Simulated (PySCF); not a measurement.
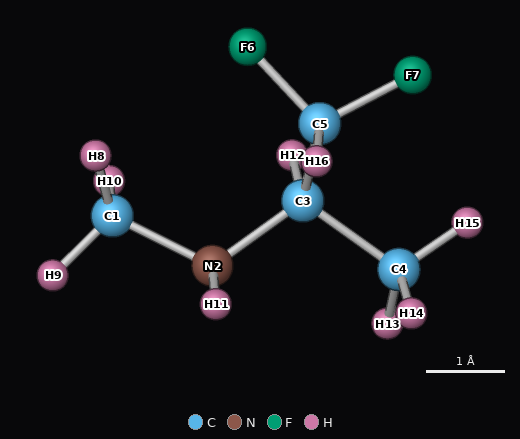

*The input geometry (ball-and-stick view, seen at a tilt; atoms are numbered from 1 in the order of the input).*

**NMR shielding calculation, with input and output: C₄H₉F₂N**

- system: C₄H₉F₂N
- method: GIAO X3LYP/pcSseg-1 NMR shielding, non-relativistic, gas phase (PySCF 2.14.0)

The geometry comes from this level: GFN2-xTB. It belongs to a series of runs on one base structure; here: X3LYP/pcSseg-1; aux def2-qzvpp-jkfit. Figures and captions count atoms from 1; the log counts them from 0 in places.

### Input file
```
{"job": {"kind": "nmr", "xc": "X3LYP", "basis": "pcSseg-1", "pop": true, "scf": {"aux": "def2-qzvpp-jkfit"}}, "charge": 0, "multiplicity": 1}
C      2.053634     0.183013    -0.319655
N      0.792207    -0.475258    -0.601555
C     -0.277531    -0.252539     0.342419
C     -1.393584    -1.264209     0.084708
C     -0.869534     1.171748     0.281478
F     -0.007941     2.097078     0.774669
F     -1.987129     1.276459     1.042371
H      2.009490     1.278409    -0.337406
H      2.779355    -0.148325    -1.060314
H      2.396144    -0.131652     0.665486
H      0.483097    -0.263129    -1.545007
H      0.128858    -0.397354     1.350139
H     -0.979899    -2.266472     0.132355
H     -1.821759    -1.111222    -0.903612
H     -2.179944    -1.164748     0.827197
H     -1.133061     1.477145    -0.744683
```

The first line tells a small driver script what to run in PySCF; the rest is the geometry in Å.

Command:
```bash
OMP_NUM_THREADS=1 python <driver script> task.json out
```

### Log
```
final grid: 127384 points
cycle   1  E = -411.9713148620  dE =  7.265e-01  |g| = 7.710e-01  |ddm| = 3.299e+00
cycle   2  E = -411.8716236637  dE =  9.969e-02  |g| = 1.126e+00  |ddm| = 1.168e+00
cycle   3  E = -412.0753523964  dE = -2.037e-01  |g| = 7.594e-02  |ddm| = 6.877e-01
cycle   4  E = -412.0763019955  dE = -9.496e-04  |g| = 3.547e-02  |ddm| = 7.685e-02
cycle   5  E = -412.0765894761  dE = -2.875e-04  |g| = 5.041e-03  |ddm| = 3.014e-02
cycle   6  E = -412.0765941037  dE = -4.628e-06  |g| = 2.365e-03  |ddm| = 5.499e-03
cycle   7  E = -412.0765951170  dE = -1.013e-06  |g| = 3.174e-04  |ddm| = 1.700e-03
cycle   8  E = -412.0765951319  dE = -1.490e-08  |g| = 1.452e-04  |ddm| = 3.354e-04
cycle   9  E = -412.0765951356  dE = -3.668e-09  |g| = 2.684e-05  |ddm| = 1.068e-04
cycle  10  E = -412.0765951357  dE = -1.287e-10  |g| = 9.027e-06  |ddm| = 2.756e-05
converged SCF energy = -412.0765951357

GIAO shielding tensors (ppm)
atom      isotropic    diamagn.    paramagn.     s11        s22        s33       span
  0 C      143.034     243.549    -100.515    123.306    126.646    179.151     55.845
  1 N      210.712     320.353    -109.641    168.303    208.442    255.392     87.088
  2 C      118.026     247.191    -129.165    105.471    113.144    135.464     29.993
  3 C      162.148     245.299     -83.152    142.013    162.145    182.285     40.272
  4 C       48.822     242.687    -193.865     32.942     49.313     64.209     31.267
  5 F      298.528     475.090    -176.562    206.664    324.859    364.060    157.396
  6 F      299.184     472.453    -173.269    191.329    327.177    379.047    187.717
  7 H       28.616      29.884      -1.268     23.153     28.331     34.365     11.212
  8 H       29.015      28.441       0.575     24.394     26.852     35.800     11.406
  9 H       29.410      29.687      -0.277     25.840     27.090     35.301      9.461
 10 H       32.114      34.952      -2.838     24.047     32.553     39.743     15.696
 11 H       29.181      32.292      -3.111     27.290     28.690     31.564      4.274
 12 H       30.493      29.420       1.072     26.584     28.332     36.563      9.979
 13 H       31.141      30.449       0.692     28.052     29.096     36.275      8.223
 14 H       30.331      29.308       1.023     25.299     29.196     36.498     11.199
 15 H       26.262      30.291      -4.029     24.404     26.352     28.029      3.625
```

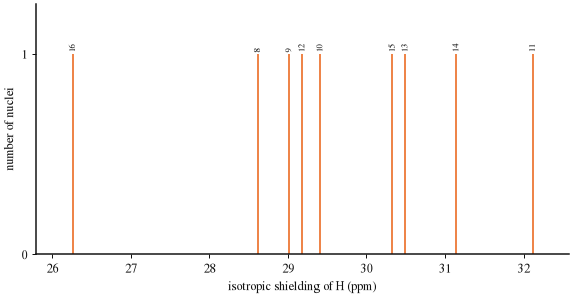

*Isotropic shieldings of the hydrogen nuclei in this fixed geometry, labelled by atom number; shielding grows to the right, so chemical shift grows to the left.*

The least shielded is H16 (26.3 ppm), the most shielded H11 (32.1 ppm).

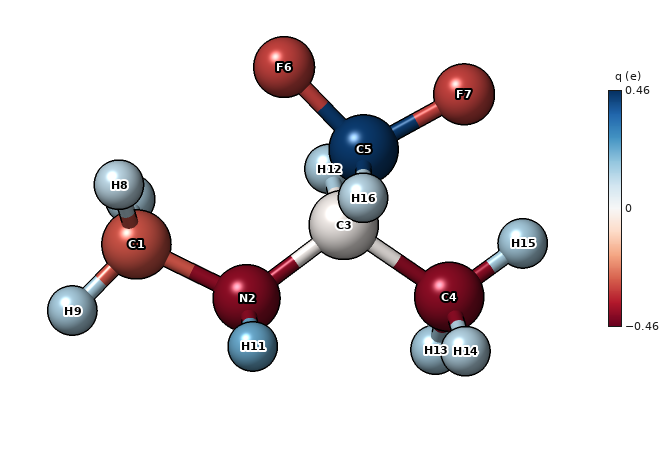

*IAO charges, as the colour of each atom (ball-and-stick view, seen at a tilt; atoms are numbered from 1 in the order of the input).*

By element: C −0.41 to +0.44, N −0.41, F −0.31 and H +0.11 to +0.23 e.

### Results in brief

| quantity | value |
| --- | --- |
| outcome | converged |
| total energy | −412.076595 hartree |
| HOMO | −6.46 eV |
| LUMO | 1.02 eV |
| dipole moment | 1.73 D |
| isotropic shielding, C | 48.8 to 162.1 ppm |
| isotropic shielding, N | 210.7 ppm |
| isotropic shielding, F | 298.5 to 299.2 ppm |
| isotropic shielding, H | 26.3 to 32.1 ppm |
| hardware | 1 CPU thread, shared host |
| wall time | 20 s |
| peak memory | 0.85 GiB |

Settings chosen away from the usual ones: X3LYP/pcSseg-1; aux def2-qzvpp-jkfit.

Hardware: one thread of Arm Neoverse V2. The machine was shared with other jobs.
